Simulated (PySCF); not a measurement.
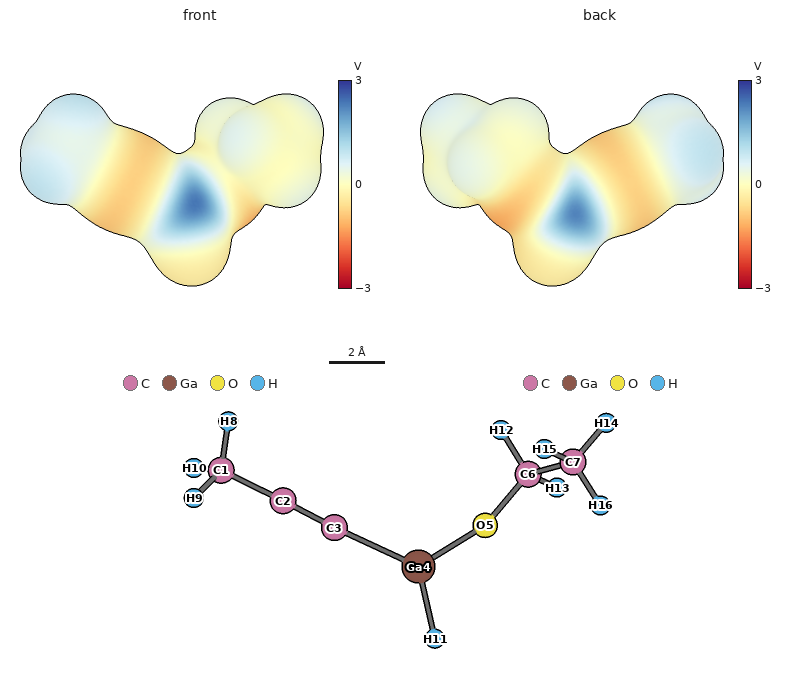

C5H9GaO (SMILES CC#[C][GaH][O]CC). The molecular electrostatic potential painted on the density surface at 0.002 e/bohr³, seen from the front and from behind; the colour scale runs from red (negative) to blue (positive). The bare structure is drawn below in the same view.

Geometry: GFN2-xTB.

Computed with B3LYP/def2-SVPD, SCF density, gas phase in PySCF 2.14.0.

| atom | x (Å) | y (Å) | z (Å) |
| --- | --- | --- | --- |
| C | 3.1332 | 2.7369 | 0.0014 |
| C | 2.3156 | 1.6046 | -0.3780 |
| C | 1.6446 | 0.6571 | -0.7224 |
| Ga | 0.5492 | -0.9035 | -1.1546 |
| O | -0.6736 | -1.5542 | -0.1565 |
| C | -1.6450 | -1.6660 | 0.8578 |
| C | -3.0033 | -1.1778 | 0.3700 |
| H | 2.5501 | 3.4330 | 0.6037 |
| H | 3.4928 | 3.2511 | -0.8897 |
| H | 3.9890 | 2.3974 | 0.5846 |
| H | 0.6843 | -1.7895 | -2.3947 |
| H | -1.3391 | -1.0869 | 1.7371 |
| H | -1.7102 | -2.7228 | 1.1458 |
| H | -3.7439 | -1.2840 | 1.1588 |
| H | -2.9340 | -0.1301 | 0.0802 |
| H | -3.3171 | -1.7566 | -0.4958 |

Q: Describe the electrostatic potential map.

A: The most negative region (about −1.2 V) lies over O5, the most positive (about +2.2 V) over Ga4. O5 is a likely acceptor of a hydrogen bond.

Q: What dipole moment does the calculation give?

A: Its dipole moment is 1.74 D.

Run time: the TDDFT B3LYP/def2-SVPD run behind this (16 atoms in its input) took 66 s of wall time on one thread of Arm Neoverse V1, with a peak memory of 0.92 GiB. The host was shared with other jobs, which can slow a run.
